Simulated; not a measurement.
# Residual resistivity of an alloy: Pt(111) with 4 layers of random Pt-V, 2x2

Wanted: resistance against the alloy's length, first Pt(111) with 4 layers of random Pt-V, 2x2.

Calculated with an electronic-structure code; plane-wave DFT, PBE, PAW files; ballistic transport by layer matching (Landauer), zero bias; PAW set soft_1.

## (1) The structure

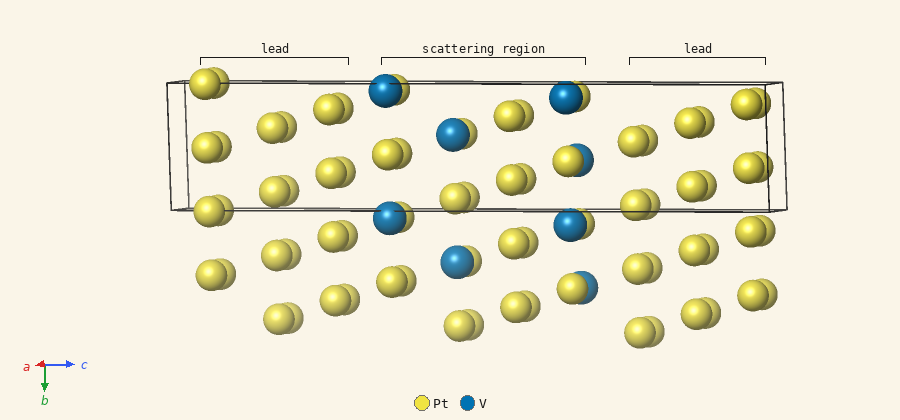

Start, viewed from the side, with the c axis across the page; platinum yellow, vanadium blue. 1×2×1 cells are drawn.

The cell holds 40 atoms: 36 Pt and 4 V. Its edges and angles: a = 5.546 Å, b = 5.546 Å, c = 22.699 Å, α = 93.5°, β = 86.5°, γ = 120.0°. It derives from Pt. Regions: lead, 24 atoms (24 Pt); scattering region, 16 atoms (4 V and 12 Pt). The structure is stacked along c, and the current runs across the ab planes.

## (2) With 4 alloy layers

In 4 layers a share of 0.25 of the sites is given to V at random. The layers about the cell's end stay perfect and serve as the lead. Disorder leaves little or no symmetry, which makes such runs dear. Energies from -0.05 to 0.05 eV in steps of 0.05 eV are too few for the program's thermal sum, so it prints no conductance; for a metal the transmission near the Fermi level serves, at a fraction of the cost.

Contents of input.yaml:

```yaml
crystal:
  lattice:
    - [5.5462627489, 0.0, 0.0]
    - [-2.7731313745, 4.8032044366, 0.0]
    - [1.3865656872, -0.8005340728, 22.6425228571]
  atoms:
    - { symbol: Pt, position: [0.9916666667, 0.0083333333, 0.05] }
    - { symbol: Pt, position: [0.9916666667, 0.5083333333, 0.05] }
    - { symbol: Pt, position: [0.4916666667, 0.0083333333, 0.05] }
    - { symbol: Pt, position: [0.4916666667, 0.5083333333, 0.05] }
    - { symbol: Pt, position: [0.1416666667, 0.3583333333, 0.15] }
    - { symbol: Pt, position: [0.1416666667, 0.8583333333, 0.15] }
    - { symbol: Pt, position: [0.6416666667, 0.3583333333, 0.15] }
    - { symbol: Pt, position: [0.6416666667, 0.8583333333, 0.15] }
    - { symbol: Pt, position: [0.2916666667, 0.2083333333, 0.25] }
    - { symbol: Pt, position: [0.2916666667, 0.7083333333, 0.25] }
    - { symbol: Pt, position: [0.7916666667, 0.2083333333, 0.25] }
    - { symbol: Pt, position: [0.7916666667, 0.7083333333, 0.25] }
    - { symbol: V, position: [0.9416666667, 0.0583333333, 0.35] }
    - { symbol: Pt, position: [0.9416666667, 0.5583333333, 0.35] }
    - { symbol: Pt, position: [0.4416666667, 0.0583333333, 0.35] }
    - { symbol: Pt, position: [0.4416666667, 0.5583333333, 0.35] }
    - { symbol: Pt, position: [0.0916666667, 0.4083333333, 0.45] }
    - { symbol: Pt, position: [0.0916666667, 0.9083333333, 0.45] }
    - { symbol: V, position: [0.5916666667, 0.4083333333, 0.45] }
    - { symbol: Pt, position: [0.5916666667, 0.9083333333, 0.45] }
    - { symbol: Pt, position: [0.2416666667, 0.2583333333, 0.55] }
    - { symbol: Pt, position: [0.2416666667, 0.7583333333, 0.55] }
    - { symbol: Pt, position: [0.7416666667, 0.2583333333, 0.55] }
    - { symbol: Pt, position: [0.7416666667, 0.7583333333, 0.55] }
    - { symbol: V, position: [0.8916666667, 0.1083333333, 0.65] }
    - { symbol: Pt, position: [0.8916666667, 0.6083333333, 0.65] }
    - { symbol: Pt, position: [0.3916666667, 0.1083333333, 0.65] }
    - { symbol: V, position: [0.3916666667, 0.6083333333, 0.65] }
    - { symbol: Pt, position: [0.0416666667, 0.4583333333, 0.75] }
    - { symbol: Pt, position: [0.0416666667, 0.9583333333, 0.75] }
    - { symbol: Pt, position: [0.5416666667, 0.4583333333, 0.75] }
    - { symbol: Pt, position: [0.5416666667, 0.9583333333, 0.75] }
    - { symbol: Pt, position: [0.1916666667, 0.3083333333, 0.85] }
    - { symbol: Pt, position: [0.1916666667, 0.8083333333, 0.85] }
    - { symbol: Pt, position: [0.6916666667, 0.3083333333, 0.85] }
    - { symbol: Pt, position: [0.6916666667, 0.8083333333, 0.85] }
    - { symbol: Pt, position: [0.8416666667, 0.1583333333, 0.95] }
    - { symbol: Pt, position: [0.8416666667, 0.6583333333, 0.95] }
    - { symbol: Pt, position: [0.3416666667, 0.1583333333, 0.95] }
    - { symbol: Pt, position: [0.3416666667, 0.6583333333, 0.95] }
kpoints:
  mp_grid: { grid: [5, 5, 1] }
hamiltonian:
  xc: pbe
  pseudopotentials: { kind: paw, paw: { folder: soft_1 } }
scf:
  occupations: { method: fermi_dirac, width: 0.1 }
output:
  transmission:
    leads: [[0, 4]]
    kmesh: [10, 10]
    e_range: [-0.05, 0.05]
    de: 0.05
  write_potential: true
  write_density: true
  volumetric_format: npy
```

Command:

```
$ dft run input.yaml --threads 4 --pin off --max-ram 15360MiB --backend cpu --events-out ev --progress --plain --runs-dir out
```

Numbers of over 12 decimals in the logs are rounded to 6 here.

Log:

```text
Engine: dft, x86_64-unknown-linux-gnu
Pseudopotentials: kind: paw
Pseudopotential: Pt, paw, valence charge 18, recommended cutoff 420 eV (normal), soft_1/Pt.paw
Pseudopotential: V, paw, valence charge 13, recommended cutoff 420 eV (normal), soft_1/V.paw
Functional definition: PBE
  parameter kappa = 0.804
  parameter beta = 0.066725
  exchange = pbe_x(kappa = kappa, mu = beta*pi^2/3)
  correlation = pbe_c(beta = beta)
Crystal: 40 atoms, lattice volume = 603.193 Å³
Basis set: ecut = 420 eV, 11827 PW (Γ)
Bands: 420, of which v1, the nominal top of the filled ones, is band 350 counted from 1 (349 counted from 0)
Symmetry: 2 space group operations
Space group: Cm (ITA 8), of the structure as read, at distance tolerance 8.4e-5 Å
k-points: 9 of 25 (time reversal used)
Non-local potential: Pt, projectors of the file, l = 0: 3, l = 1: 2, l = 2: 2, l = 3: 1
Non-local potential: V, projectors of the file, l = 0: 3, l = 1: 2, l = 2: 3, l = 3: 1
PAW form: soft (Blöchl's): semilocal exchange-correlation on the pseudo side does not see the compensation charge
PAW one-centre angular grid: Pt, 590 points (default); XC on 64 Gauss nodes
PAW one-centre angular grid: V, 590 points (default); XC on 64 Gauss nodes
Initial density: superposition of atomic densities (chi_scale 0.1, normalization cell, long waves of neutral atoms (reshape's long-wave potential 5.28 eV rms, cloud 2.89 Å wide))
Initial wavefunctions: pseudopotential atomic-orbital guess
Functional: x = pbe(κ = 0.804, μ = 0.219515), c = pbe(β = 0.066725)
SCF iter   1: F=—  HF=-462660.545768 eV  |F-HF|=—  |Δ(HF+E_count)|=         —  Δρ=3.72e-1  dr2=4.86e3  ethr=3.10e-3  ⟨swp⟩=4.3  Hψ=10844  notcnv=0  defer=112
preconditioner: auto → Kerker (q_TF=auto, 2.797 Å⁻¹)  [metal: Δε(μ)=0.008 eV  Ē_g=7.250 eV  σ=0.100 eV  W_gap=0.02  n_scr=240 (ndim 8)  ℏωp=29.5 eV  f_vac=0.000  D(μ)=37.56/eV (n_scr^D=352)]
SCF iter   2: F=—  HF=-462588.187846 eV  |F-HF|=—  |Δ(HF+E_count)|=    7.24e1  Δρ=1.71e-1  dr2=3.32e2  ethr=3.10e-3  ⟨swp⟩=6.4  Hψ=10420  notcnv=0  defer=244
SCF iter   3: F=—  HF=-462556.790452 eV  |F-HF|=—  |Δ(HF+E_count)|=    3.14e1  Δρ=9.86e-2  dr2=8.50e1  ethr=3.10e-3  ⟨swp⟩=3.7  Hψ=8459  notcnv=0  defer=325
SCF iter   4: F=—  HF=-462586.226711 eV  |F-HF|=—  |Δ(HF+E_count)|=    2.94e1  Δρ=3.30e-1  dr2=3.45e3  ethr=3.10e-3  ⟨swp⟩=4.6  Hψ=11077  notcnv=0  defer=256  recentre
SCF iter   5: F=—  HF=-462546.474529 eV  |F-HF|=—  |Δ(HF+E_count)|=    3.98e1  Δρ=4.34e-2  dr2=6.75e1  ethr=3.10e-3  ⟨swp⟩=3.9  Hψ=8239  notcnv=0  defer=249
SCF iter   6: F=—  HF=-462547.038273 eV  |F-HF|=—  |Δ(HF+E_count)|=   5.64e-1  Δρ=6.06e-2  dr2=1.27e2  ethr=3.10e-3  ⟨swp⟩=2.3  Hψ=4077  notcnv=0  defer=248
SCF iter   7: F=—  HF=-462546.327998 eV  |F-HF|=—  |Δ(HF+E_count)|=   7.10e-1  Δρ=3.41e-2  dr2=3.39e1  ethr=3.10e-3  ⟨swp⟩=1.0  Hψ=3531  notcnv=0  defer=248
SCF iter   8: F=—  HF=-462545.993871 eV  |F-HF|=—  |Δ(HF+E_count)|=   3.34e-1  Δρ=1.81e-2  dr2=9.32e0  ethr=3.10e-3  ⟨swp⟩=2.0  Hψ=3602  notcnv=0  defer=248
SCF iter   9: F=—  HF=-462545.861409 eV  |F-HF|=—  |Δ(HF+E_count)|=   1.32e-1  Δρ=9.56e-3  dr2=3.06e0  ethr=1.33e-3  ⟨swp⟩=2.2  Hψ=3944  notcnv=0  defer=246
SCF iter  10: F=—  HF=-462545.835474 eV  |F-HF|=—  |Δ(HF+E_count)|=   2.59e-2  Δρ=4.73e-3  dr2=6.58e-1  ethr=4.37e-4  ⟨swp⟩=1.0  Hψ=3718  notcnv=0  defer=246
SCF iter  11: F=—  HF=-462545.824748 eV  |F-HF|=—  |Δ(HF+E_count)|=   1.07e-2  Δρ=2.23e-4  dr2=7.54e-4  ethr=9.39e-5  ⟨swp⟩=1.7  Hψ=3639  notcnv=0  defer=246
SCF iter  12: F=—  HF=-462545.824658 eV  |F-HF|=—  |Δ(HF+E_count)|=   9.00e-5  Δρ=6.81e-5  dr2=6.37e-5  ethr=1.08e-7  ⟨swp⟩=2.4  Hψ=6778  notcnv=0  defer=246
SCF iter  13: F=—  HF=-462545.823504 eV  |F-HF|=—  |Δ(HF+E_count)|=   1.15e-3  Δρ=1.84e-5  dr2=3.06e-5  ethr=9.10e-9  ⟨swp⟩=2.0  Hψ=5494  notcnv=0  defer=246
SCF iter  14: F=—  HF=-462545.823503 eV  |F-HF|=—  |Δ(HF+E_count)|=   7.85e-7  Δρ=1.30e-5  dr2=1.92e-5  ethr=4.37e-9  ⟨swp⟩=1.0  Hψ=3534  notcnv=0  defer=246
SCF iter  15: F=—  HF=-462545.823503 eV  |F-HF|=—  |Δ(HF+E_count)|=   1.46e-7  Δρ=3.81e-6  dr2=1.30e-6  ethr=2.74e-9  ⟨swp⟩=1.0  Hψ=3534  notcnv=0  defer=246
SCF iter  16: F=-462545.823503 eV  HF=-462545.823503 eV  |F-HF|=3.74e-8  |Δ(HF+E_count)|=   2.46e-8  Δρ=1.10e-6  dr2=3.89e-8  ethr=1.43e-11  ⟨swp⟩=7.4  Hψ=10899  notcnv=0
SCF 1 converged in 16 iterations: F = -462545.823503 eV  dr2 = 3.89e-8
  greatest PAW one-centre occupation: 1.000 electrons in one spin orbital (limit 2), on the Pt atom at site 26 (counted from 0), in its partial waves of l = 0
transmission: 124 of 1240 steps passed
transmission: 248 of 1240 steps passed
[...]
transmission: 1240 of 1240 steps passed
SCF converged after 16 iterations
Free energy (F): -462545.823503 eV
Harris-Foulkes:  -462545.823503 eV  (|F-HF|=3.74e-8)
Internal energy: -462543.914246 eV  (E = F + TS)
E sigma→0 (E₀):  -462544.868875 eV
Entropy (-TS):   -1.909257 eV (-47.731 meV/atom)
Fermi energy:    22.659581 eV
--- Per-component energies (eV) ---
  E_band       = -5482.261291
  E_kinetic    = 22669.501463
  E_local      = -57656.732550  (includes V_loc(G=0)·N_el)
  E_nonlocal   = 7651.499126
  E_hartree    = 22244.782464
  E_xc         = -8832.284427
  E_vxc        = -10363.500669  (∫ρ·V_xc dr)
  E_paw        = -345915.571059  (= ΣΔE_a)
  E_vpaw       = -12272.641161  (= ΣTr[D̂ρ^β])
  E_aug_tail   = 0.044152  (compensation charges beyond the density's cutoff)
  E_ewald      = -102705.153414
  E_smearing   = -1.909257  (= −TS)
  E_closure    = -0.000000  (closes the sum)
  Σ components = -462545.823503   (vs F -462545.823503, Δ=0.00e0)
--- Band table (eV; the first three rows and the last of 9) ---
  k-point 0: bands = [... 346 lower, 22.8319, 22.8414, 22.8488, 22.8986, 22.9174, 22.9337, 22.9513, 22.9672, ... 66 higher]
  k-point 1: bands = [... 346 lower, 22.5982, 22.6429, 22.6712, 22.7322, 22.8041, 22.8335, 22.8440, 22.9025, ... 66 higher]
  k-point 2: bands = [... 346 lower, 22.5874, 22.6158, 22.6413, 22.6528, 22.6865, 22.7149, 22.7513, 22.7701, ... 66 higher]
  k-point 8: bands = [... 346 lower, 22.5420, 22.6006, 22.6054, 22.6262, 22.6648, 22.6837, 22.7071, 22.7244, ... 66 higher]
--- Transmission ---
  basis      : 241 plane waves across, 40 finite elements along
  points     : 31, standing for a mesh of 10 x 10
  energies   : 3 from -0.050000 to 0.050000 eV about the Fermi level, 0.050000 eV apart; the leads are filled to 0.000000 eV, and channels, transmission and decay are at 0.000000 eV
  crystal 0  : Pt4, at the sites [0, 4], period 2.2643 Å, over 13.59 Å; its Hamiltonian steps by up to 39.7 meV: too much for a lead, lay more layers or, if its atoms are ordered, name the step of that order
    offset         : up to 0.0000 Å between an atom of the period and one for which it stands
    channels       : 6.790000e0 a spin
    conductance    : none, the energies end too early or step too widely for 300 K: set another output.transmission.e_range or a lower de, or, where they end at an eighth of basis.ecutwfc, a higher one
  junction   : crystal 0 to crystal 0, 0.70 to 21.08 Å
    transmission   : 1.803188e0 a spin
    conductance    : none, the energies end too early or step too widely for 300 K: set another output.transmission.e_range or a lower de, or, where they end at an eighth of basis.ecutwfc, a higher one
```

It took 5.9 min on 4 threads of Intel Xeon Platinum 8375C at 2.90GHz (Ice Lake), shared host; peak memory 5.1 GiB; 21 min of CPU time.

In the SCF lines HF is the Harris–Foulkes energy and dr2 the Hartree energy of the density residual, in eV; the loop may stop once dr2 is under the threshold and the program's other checks hold. Hψ counts applications of the Hamiltonian.

This run has no spin polarisation, although V can carry a moment.

This step gave:

| Property | Result |
| --- | --- |
| free energy | -462545.8235 eV |
| energy at zero smearing | -462544.8689 eV |
| Fermi energy | 22.66 eV |
| cell area | 26.64 Å² |
| transmission per spin nearest the Fermi level | 1.803 |
| open channels per spin nearest the Fermi level | 6.79 |
| step of the lead's potential | 39.7 meV |

Per spin. Table of transmission, zone mean by energy, zero at the Fermi level:

| energy (eV) | transmission, zone mean |
| --- | --- |
| -0.0500 | 1.90 |
| 0.0000 | 1.80 |
| 0.0500 | 1.76 |

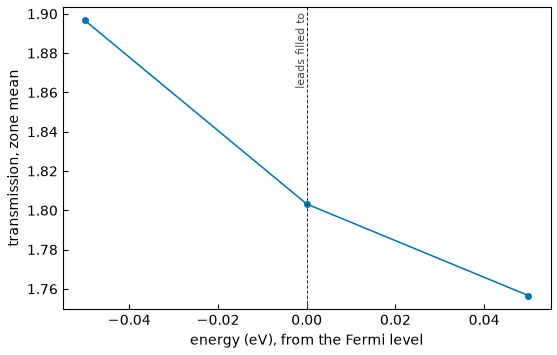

Transmission, zone mean, plotted against energy.

Per spin. Open channels, zone mean, lead against energy, zero at the Fermi level:

| energy (eV) | open channels, zone mean, lead |
| --- | --- |
| -0.0500 | 7.34 |
| 0.0000 | 6.79 |
| 0.0500 | 6.43 |

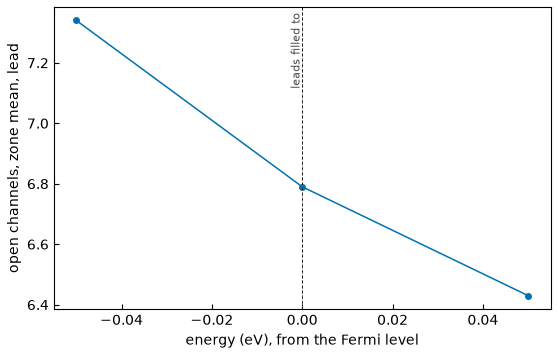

Open channels, zone mean, lead, plotted against energy.

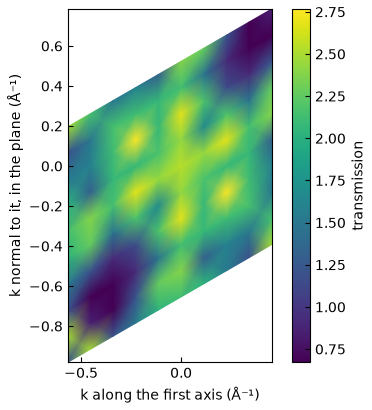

Transmission over k1 and k2. At 0.0000 eV from the Fermi level.

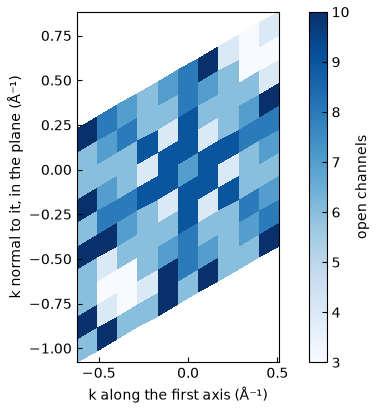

Open channels over k1 and k2. At 0.0000 eV from the Fermi level.

Over the solved energies the transmission per spin lies between 1.76 and 1.90, out of 6.85 channels of the lead on average (up to 7.34). The log calls the step of a lead's potential too much.

[end of part 1 of 2]

[Logs are printed without paths, hosts, clocks, repeated set-up lines and the standing remarks that a program may print on its own settings, such as how far it seeks lower states.]

[Hosts, paths, dates, database ids (printed as entryN), source tags and the programs' standing remarks are cut or masked in the printed files.]
